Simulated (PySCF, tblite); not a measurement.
# C4H8OSe: a rotation path, then NMR shifts on frames

Aim: move C4H8OSe (`C[Se]CCC=O`) away from its starting geometry and see how NMR shifts follow the geometry.

Programs: tblite 0.8.0 and PySCF 2.14.0, with density-fitted response routines of our own. Each step states its level of theory. These are calculated values for one molecule in the gas phase, unless marked as measured. Atoms count from 0, in the outputs and in this text.

**1. Starting geometry**

14 atoms, charge 0, multiplicity 1; geometry from: GFN2-xTB.

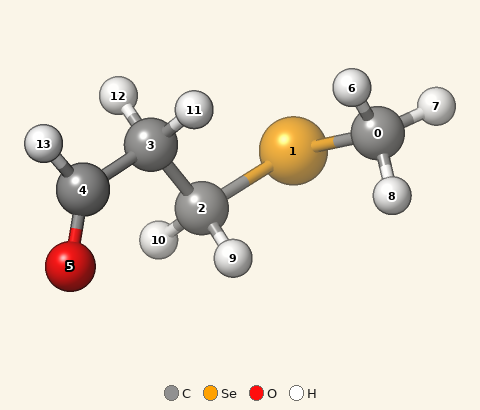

As it starts; carbon grey, selenium orange, oxygen red, hydrogen white, atoms numbered; sticks join atoms by distance.

**2. The rotation path with GFN2-xTB**

The job: settings as JSON, then the geometry in Å.

```
{"job": {"kind": "neb", "xc": "GFN2-xTB", "basis": "xTB", "atoms": [1, 2, 3, 4], "turn": 120}, "charge": 0, "multiplicity": 1}
C     -2.450761     0.101964    -0.159773
Se    -1.268792     0.735718    -1.582316
C      0.314115     1.110113    -0.473123
C      1.057112    -0.149200    -0.062478
C      2.238734     0.145614     0.816791
O      2.563421     1.227451     1.213386
H     -2.069226    -0.826385     0.257932
H     -3.426057    -0.071283    -0.605382
H     -2.523236     0.868084     0.608001
H     -0.023702     1.669812     0.400399
H      0.957164     1.756433    -1.071689
H      0.403465    -0.831570     0.489551
H      1.413077    -0.694075    -0.941448
H      2.814007    -0.763126     1.087983
```

Method: GFN2-xTB climbing-image nudged elastic band, gas phase.

Run with:

```
OMP_NUM_THREADS=1 python probes_run.py task.json out
```

One launch serves the whole session: the jobs run in the order shown.

Output:

```text
image   E - E0 / eV
  0      -0.0000
  1       0.0073
  2       0.0221
  3       0.0345
  4       0.0351
  5       0.0200
  6       0.0050
  7       0.0086
  8      -0.0131
```

The final band, with the dihedral Se1–C2–C3–C4:

```
image  dihedral (°)  energy (eV)  energy (kcal/mol)
    0          -178        0.000                0.0
    1          -164        0.007                0.2
    2          -150        0.022                0.5
    3          -136        0.035                0.8
    4          -122        0.035                0.8
    5          -107        0.020                0.5
    6           -92        0.005                0.1
    7           -77        0.009                0.2
    8           -67       -0.013               -0.3
```

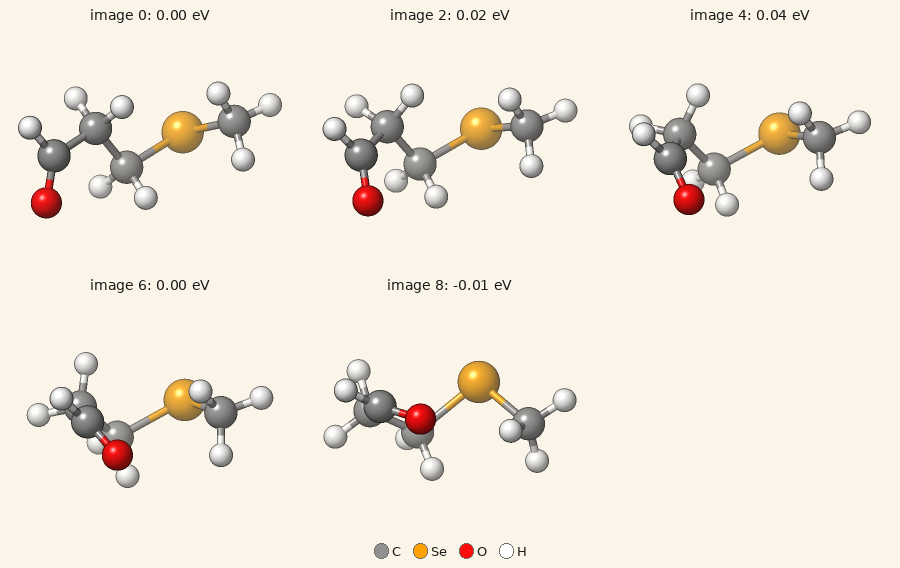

Images along the band.

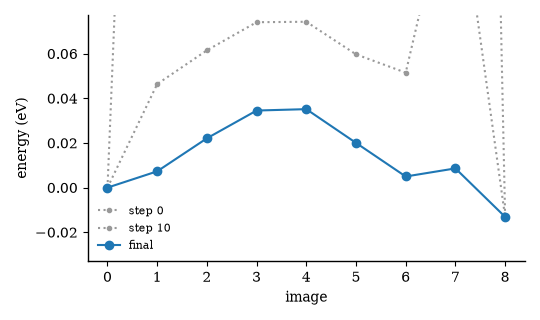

Energy along the band, early and final.

**3. NMR shieldings: image 0, PBE0/pcSseg-1**

The job: settings as JSON, then the geometry in Å.

```
{"job": {"kind": "nmr", "xc": "PBE0", "basis": "pcSseg-1", "pop": false}, "charge": 0, "multiplicity": 1}
C     -2.450800     0.102000    -0.159800
Se    -1.268800     0.735700    -1.582300
C      0.314100     1.110100    -0.473100
C      1.057100    -0.149200    -0.062500
C      2.238700     0.145600     0.816800
O      2.563400     1.227500     1.213400
H     -2.069200    -0.826400     0.257900
H     -3.426100    -0.071300    -0.605400
H     -2.523200     0.868100     0.608000
H     -0.023700     1.669800     0.400400
H      0.957200     1.756400    -1.071700
H      0.403500    -0.831600     0.489600
H      1.413100    -0.694100    -0.941400
H      2.814000    -0.763100     1.088000
```

Level: GIAO PBE0/pcSseg-1 NMR shielding, non-relativistic, gas phase.

Output:

```text
coarse grid: 53008 points
cycle   1  E = -2633.0380226913  dE = -4.005e-01  |g| = 9.943e-01  |ddm| = 3.402e+00
cycle   2  E = -2632.6724876933  dE =  3.655e-01  |g| = 1.610e+00  |ddm| = 2.234e+00
cycle   3  E = -2633.1455617155  dE = -4.731e-01  |g| = 3.212e-01  |ddm| = 1.894e+00
cycle   4  E = -2633.1630507258  dE = -1.749e-02  |g| = 7.645e-02  |ddm| = 2.468e-01
cycle   5  E = -2633.1638957158  dE = -8.450e-04  |g| = 2.498e-02  |ddm| = 8.356e-02
cycle   6  E = -2633.1640602500  dE = -1.645e-04  |g| = 5.472e-03  |ddm| = 3.192e-02
cycle   7  E = -2633.1640669709  dE = -6.721e-06  |g| = 1.835e-03  |ddm| = 5.750e-03
final grid: 112096 points
cycle   8  E = -2633.1640267390  dE =  9.475e-07  |g| = 2.886e-03  |ddm| = 4.309e-03
cycle   9  E = -2633.1640230110  dE =  3.728e-06  |g| = 5.263e-03  |ddm| = 5.987e-03
cycle  10  E = -2633.1640284514  dE = -5.440e-06  |g| = 5.933e-04  |ddm| = 4.025e-03
cycle  11  E = -2633.1640285241  dE = -7.272e-08  |g| = 5.230e-05  |ddm| = 4.445e-04
cycle  12  E = -2633.1640285248  dE = -6.926e-10  |g| = 1.345e-05  |ddm| = 6.475e-05
converged SCF energy = -2633.1640285248

GIAO shielding tensors (ppm)
atom      isotropic    diamagn.    paramagn.     s11        s22        s33       span
  0 C      172.682     248.183     -75.501    152.440    174.932    190.675     38.235
  1 Se    1680.085    2997.704   -1317.618   1450.266   1470.893   2119.096    668.830
  2 C      156.624     247.794     -91.170    145.008    149.539    175.326     30.318
  3 C      135.054     252.065    -117.011    102.342    121.646    181.173     78.831
  4 C      -19.216     246.451    -265.667   -115.568    -36.592     94.513    210.081
  5 O     -357.376     399.131    -756.507  -1000.511   -453.701    382.084   1382.595
  6 H       29.492      30.754      -1.263     23.051     28.028     37.397     14.346
  7 H       30.021      28.298       1.723     24.351     26.467     39.244     14.893
  8 H       29.864      29.693       0.171     24.017     27.256     38.320     14.303
  9 H       29.064      31.662      -2.598     22.666     28.652     35.876     13.210
 10 H       29.258      30.633      -1.376     22.944     28.062     36.767     13.823
 11 H       28.941      32.509      -3.569     24.853     28.576     33.393      8.540
 12 H       29.015      30.791      -1.776     25.651     27.467     33.927      8.276
 13 H       21.566      26.376      -4.811     18.871     19.713     26.113      7.241
```

It took 38 s on 1 thread, shared host.

Shifts follow as δ = σ(reference) − σ, with reference shieldings (ppm) from runs at the same level and on the same kind of geometry: ¹H TMS 31.72, ¹³C TMS 186.9, ¹⁷O H2O 336.1, ⁷⁷Se Me2Se 1758. The references are single molecules in the gas phase, so shifts against H2O, NH3, PH3, H3PO4 or CFCl3 are not on the usual liquid scales and can be off by tens of ppm. Each atom is listed at this fixed geometry, with no averaging over motion; a spectrum would average atoms that exchange fast.

```
atoms                               environment  σ (ppm)  δ (ppm)
   C4                  aldehyde carbonyl carbon    -19.2    206.1
   C3                   sp3 CH2 α to a carbonyl    135.1     51.9
   C2                      sp3 CH2 bonded to Se    156.6     30.3
   C0                methyl carbon bonded to Se    172.7     14.2
  H13   hydrogen on an aldehyde carbonyl carbon    21.57    10.15
  H11    hydrogen on an sp3 CH2 α to a carbonyl    28.94     2.78
  H12    hydrogen on an sp3 CH2 α to a carbonyl    29.02     2.70
   H9       hydrogen on an sp3 CH2 bonded to Se    29.06     2.65
  H10       hydrogen on an sp3 CH2 bonded to Se    29.26     2.46
   H6  hydrogen on a methyl carbon bonded to Se    29.49     2.23
   H8  hydrogen on a methyl carbon bonded to Se    29.86     1.85
   H7  hydrogen on a methyl carbon bonded to Se    30.02     1.70
  Se1                    selenium bonded to 2 C     1680       78
   O5                           aldehyde oxygen   -357.4    693.5
```

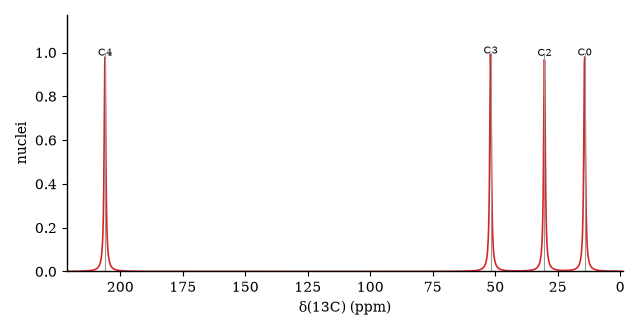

¹³C lines at the computed shifts, without couplings. Lines are broadened to a width of 0.77 ppm (Lorentzian).

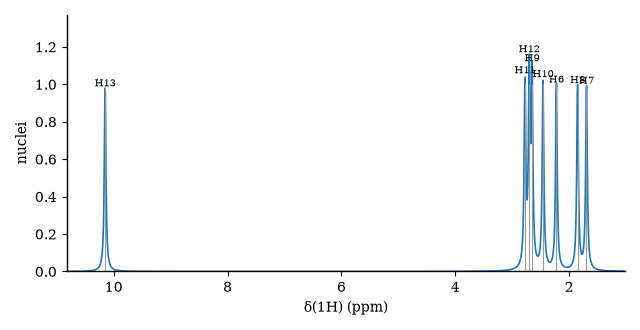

¹H lines at the computed shifts, without couplings. Lines are broadened to a width of 0.03 ppm (Lorentzian).

The fields below are evaluated on a grid from the run's orbitals.

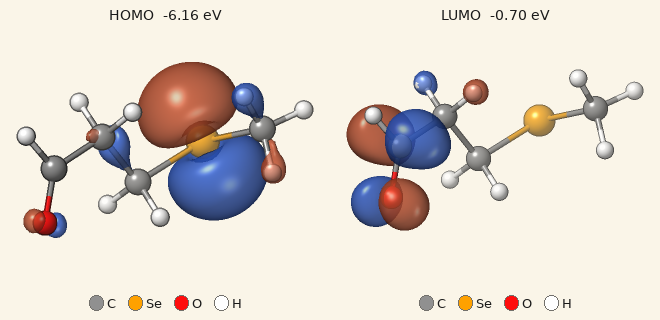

PBE0/pcSseg-1 orbitals near the gap, drawn at the value that encloses 70 % of each; the two colours are the two signs.

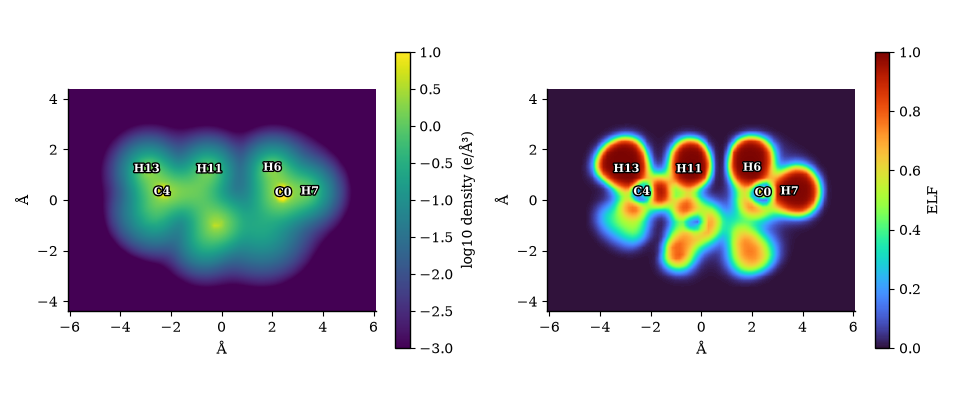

Density (left) and ELF (right) in a plane through or near 6 of the atoms.

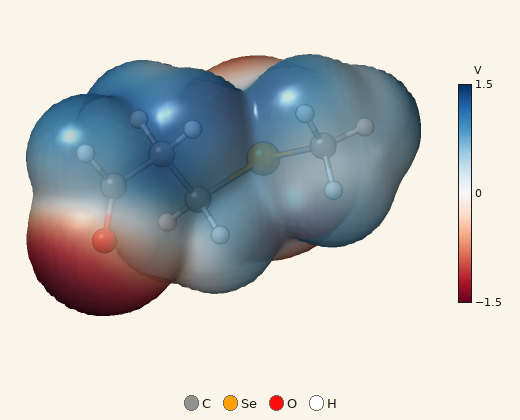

Electrostatic potential on the surface of density 0.002 e/bohr³; red is low, blue high. It runs from -1.50 V near O5 to 1.22 V near H11.

**4. Nuclear shieldings: image 2, PBE0/pcSseg-1**

The job: settings as JSON, then the geometry in Å.

```
{"job": {"kind": "nmr", "xc": "PBE0", "basis": "pcSseg-1", "pop": false}, "charge": 0, "multiplicity": 1}
C     -2.347600     0.148900     0.014300
Se    -1.343100     0.648500    -1.586100
C      0.349000     1.085700    -0.680100
C      1.140000    -0.142600    -0.256800
C      1.968000     0.101000     0.972900
O      1.953900     1.093700     1.642200
H     -1.925300    -0.751400     0.455000
H     -3.373500    -0.037900    -0.289300
H     -2.311600     0.972800     0.722700
H      0.091100     1.691300     0.191300
H      0.920100     1.702100    -1.374000
H      0.473500    -0.977700    -0.015500
H      1.794000    -0.493000    -1.058000
H      2.610900    -0.761800     1.239400
```

Level: GIAO PBE0/pcSseg-1 NMR shielding, non-relativistic, gas phase.

Output:

```text
coarse grid: 53008 points
cycle   1  E = -2633.0371032463  dE = -3.977e-01  |g| = 9.926e-01  |ddm| = 3.385e+00
cycle   2  E = -2632.6736720155  dE =  3.634e-01  |g| = 1.605e+00  |ddm| = 2.172e+00
cycle   3  E = -2633.1437793055  dE = -4.701e-01  |g| = 3.213e-01  |ddm| = 1.844e+00
cycle   4  E = -2633.1613250654  dE = -1.755e-02  |g| = 7.610e-02  |ddm| = 2.456e-01
cycle   5  E = -2633.1621580140  dE = -8.329e-04  |g| = 2.532e-02  |ddm| = 8.268e-02
cycle   6  E = -2633.1623278225  dE = -1.698e-04  |g| = 5.402e-03  |ddm| = 3.168e-02
cycle   7  E = -2633.1623342885  dE = -6.466e-06  |g| = 1.848e-03  |ddm| = 5.422e-03
final grid: 112096 points
cycle   8  E = -2633.1623941594  dE =  9.085e-07  |g| = 2.847e-03  |ddm| = 4.107e-03
cycle   9  E = -2633.1623906285  dE =  3.531e-06  |g| = 5.139e-03  |ddm| = 5.827e-03
cycle  10  E = -2633.1623958327  dE = -5.204e-06  |g| = 6.005e-04  |ddm| = 3.876e-03
cycle  11  E = -2633.1623959070  dE = -7.431e-08  |g| = 5.355e-05  |ddm| = 4.473e-04
cycle  12  E = -2633.1623959077  dE = -7.299e-10  |g| = 1.311e-05  |ddm| = 6.431e-05
converged SCF energy = -2633.1623959077

GIAO shielding tensors (ppm)
atom      isotropic    diamagn.    paramagn.     s11        s22        s33       span
  0 C      172.314     248.278     -75.964    150.413    175.788    190.740     40.327
  1 Se    1652.847    2997.696   -1344.849   1356.091   1493.050   2109.400    753.308
  2 C      160.107     247.878     -87.771    146.785    153.844    179.692     32.907
  3 C      134.725     252.649    -117.924    101.507    121.076    181.593     80.086
  4 C      -17.868     247.116    -264.984   -115.026    -34.775     96.197    211.223
  5 O     -350.708     400.320    -751.028   -982.342   -453.790    384.009   1366.351
  6 H       29.589      30.892      -1.303     23.572     28.018     37.178     13.607
  7 H       30.042      28.370       1.671     24.315     26.455     39.356     15.041
  8 H       29.825      29.805       0.020     24.123     27.197     38.153     14.031
  9 H       28.488      31.422      -2.933     21.693     27.470     36.302     14.609
 10 H       29.607      30.245      -0.637     23.451     28.020     37.351     13.900
 11 H       29.118      32.301      -3.183     24.457     29.391     33.507      9.051
 12 H       28.618      30.518      -1.900     24.813     27.090     33.951      9.138
 13 H       21.661      26.733      -5.072     18.987     19.895     26.100      7.113
```

It took 28 s on 1 thread, shared host.

In short: δ C4 204.8, C3 52.2, C2 26.8, C0 14.6, H13 10.06, H9 3.23 ppm.

[end of part 1 of 2]
